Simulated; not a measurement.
A series of calculations on CHBSe

## 1. Relaxation

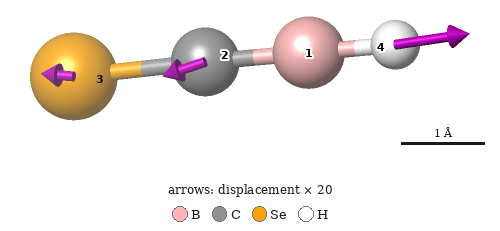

A relaxation of CHBSe. The starting structure is drawn; purple arrows show the displacements, magnified 20 times. The two geometries are superimposed by the best rigid fit.

A ball-and-stick model, seen at a tilt.

The run was meant to prepare an end point of a later path (hydrogen shift) calculation, from a guessed geometry; whether the relaxed structure still is that end point isn't judged here.

These are results of RKS PBE/def2-SVP, not measurements.

Input
```yaml
crystal:
  periodic: [false, false, false]
  atoms:
    - { symbol: B, position_ang: [-0.31345, 0.67555, -0.36995] }
    - { symbol: C, position_ang: [0.19554, -0.43193, 0.24962] }
    - { symbol: Se, position_ang: [0.85716, -1.84628, 1.00617] }
    - { symbol: H, position_ang: [-0.73926, 1.60266, -0.88584] }
basis:
  gaussian: { orbitals: def2-SVP }
hamiltonian:
  xc: pbe
relax:
  f_tol: 0.02
  max_steps: 50
output:
  orbitals: {}
```

Command:
```bash
dft run input.yaml --threads 1 --pin off --max-ram 2048MiB --backend cpu --events-out ev --progress --plain --runs-dir out
```

**Atoms of which element are displaced furthest, and by how much?**

Hydrogen: up to 0.049 Å, against 0.029 Å for carbon.

**What happened in the run?**

After 3 geometry steps the energy has fallen by 5.21 kJ/mol. The largest force component goes from 1.4 to 0.015 eV/Å. The largest move after the best rigid fit is that of H4, 0.049 Å. By element the largest moves are H 0.049 Å, C 0.029 Å, Se 0.022 Å, B 0.001 Å. Some distances before and after: B1–H4 1.143 → 1.192 Å, B1–C2 1.367 → 1.397 Å, C2–Se3 1.735 → 1.729 Å. The run took 33 s on 1 thread of Intel(R) Xeon(R) Platinum 8488C (Sapphire Rapids), on a shared host, peak memory 0.15 GiB.

## 2. Relaxation

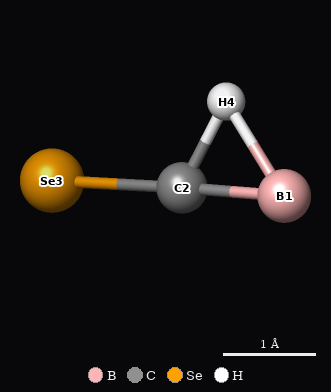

CHBSe, before the relaxation. A ball-and-stick model, seen at a tilt.

The run was meant to prepare an end point of a later path (hydrogen shift) calculation, from a guessed geometry; whether the relaxed structure still is that end point isn't judged here.

Computed with RKS PBE/def2-SVP.

Input file:
```yaml
crystal:
  periodic: [false, false, false]
  atoms:
    - { symbol: B, position_ang: [-0.31345, 0.67555, -0.36995] }
    - { symbol: C, position_ang: [0.19554, -0.43193, 0.24962] }
    - { symbol: Se, position_ang: [0.85716, -1.84628, 1.00617] }
    - { symbol: H, position_ang: [-0.42891, 0.2167, 0.86398] }
basis:
  gaussian: { orbitals: def2-SVP }
hamiltonian:
  xc: pbe
relax:
  f_tol: 0.02
  max_steps: 50
output:
  orbitals: {}
```

Command:
```bash
dft run input.yaml --threads 1 --pin off --max-ram 2048MiB --backend cpu --events-out ev --progress --plain --runs-dir out
```

Question: What does the optimiser find from here?

Answer: The energy falls by 38.5 kcal/mol in 13 accepted moves (15 points after the start). Largest force component: 4.4 eV/Å at the start, 0.017 eV/Å at the end. The line search rejected the trial steps at points 12, 14 of the run, counted from 0. The atom that moves furthest after the best rigid fit is B1 (1.02 Å). Largest moves by element: B 1.02 Å, H 0.69 Å, C 0.62 Å, Se 0.59 Å. Among the contacts that change: B1–H4 1.322 → 2.536 Å, B1–Se3 3.102 → 2.124 Å, B1–C2 1.367 → 1.501 Å, C2–Se3 1.735 → 1.839 Å. Bond angles that change, for instance: B1–C2–Se3 178.9° → 78.2°, B1–C2–H4 63.9° → 153.9°, Se3–C2–H4 117.2° → 127.6°. Cost: 18 s on 1 thread of Intel(R) Xeon(R) Platinum 8488C (Sapphire Rapids), on a shared host, peak memory 0.15 GiB.

Step by step:

```tsv
step	E − E(0), kcal/mol	largest force component, eV/Å	note
0	0.00	4.4215	
1	-11.10	2.4868	
2	-17.81	0.5893	
3	-19.02	0.5133	
4	-20.37	0.6193	
5	-22.09	0.9593	
6	-26.33	1.0170	
7	-30.00	1.1506	
8	-33.51	0.7896	
9	-37.43	0.9717	
10	-38.13	0.5182	
11	-38.46	0.2448	
12	-38.42	0.3642	rejected
13	-38.54	0.0375	
14	-38.54	0.0712	rejected
15	-38.55	0.0167
```

The structure at the end:

```xyz
4

B     0.2970   -0.0052   -0.8199
C    -0.1795   -0.0902    0.6010
Se    0.8831   -1.5858    0.4722
H    -0.6903    0.2952    1.4965
```

The end point in the same view:

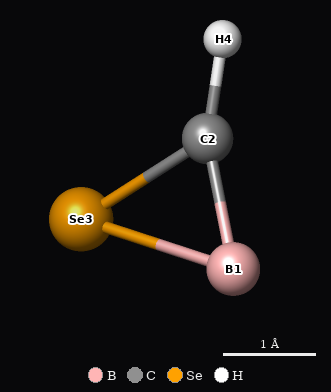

## 3. Path

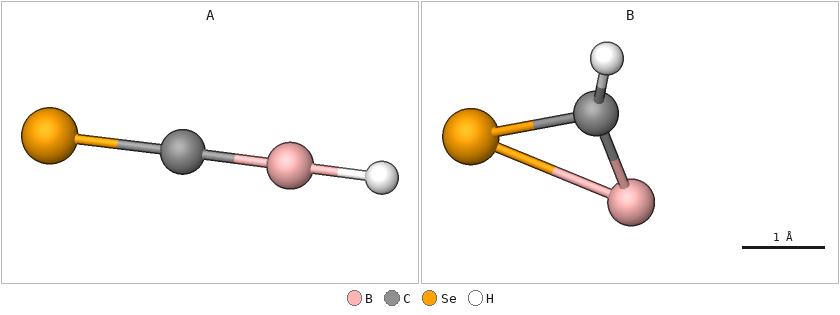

The two relaxed end points of a path for CHBSe. A ball-and-stick model, seen at a tilt.

The calculation used RKS PBE/def2-SVP.

Settings: 9 movable images; climbing image; force threshold 0.05 eV/Å; iteration limit 60.

Start:
```xyz
4

B    -0.3140    0.6764   -0.3702
C     0.2092   -0.4566    0.2568
Se    0.8636   -1.8631    1.0192
H    -0.7588    1.6433   -0.9059
```

End:
```xyz
4

B    -0.7908    0.1235    1.0512
C    -0.0544    0.3104   -0.2434
Se    0.7170   -1.2270    0.4078
H     0.1281    0.7931   -1.2155
```

### What barrier does the band find between them, and by what path?

Forward barrier 167.9 kJ/mol, backward barrier 85.4 kJ/mol, with image 5 at the top; the reaction energy is +82.4 kJ/mol. A hydrogen atom shifts from one atom to another. Breaking: B1–H4 (1.19 → 1.39 at the top → 2.54 Å). Forming: C2–H4 (2.59 → 1.39 at the top → 1.10 Å). The band converged in 12 iterations. The largest component of the band force went from 34 to 0.011 eV/Å. The climbing image converged on the top of the path. Its vibrational analysis gives one imaginary mode (788i cm⁻¹), as a transition state must have.

Energies of the converged images:

```json
{"image": "0", "path (Å)": "0.00", "E (kJ/mol)": "0.0"}
{"image": "1", "path (Å)": "0.38", "E (kJ/mol)": "11.0"}
{"image": "2", "path (Å)": "0.76", "E (kJ/mol)": "39.9"}
{"image": "3", "path (Å)": "1.14", "E (kJ/mol)": "82.9"}
{"image": "4", "path (Å)": "1.52", "E (kJ/mol)": "135.4"}
{"image": "5", "path (Å)": "1.90", "E (kJ/mol)": "167.9"}
{"image": "6", "path (Å)": "2.23", "E (kJ/mol)": "156.5"}
{"image": "7", "path (Å)": "2.55", "E (kJ/mol)": "142.7"}
{"image": "8", "path (Å)": "2.88", "E (kJ/mol)": "122.6"}
{"image": "9", "path (Å)": "3.20", "E (kJ/mol)": "96.8"}
{"image": "10", "path (Å)": "3.53", "E (kJ/mol)": "82.4"}
```

The geometry at the top of the path:

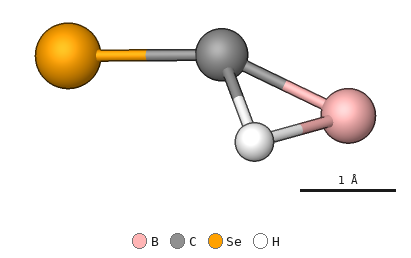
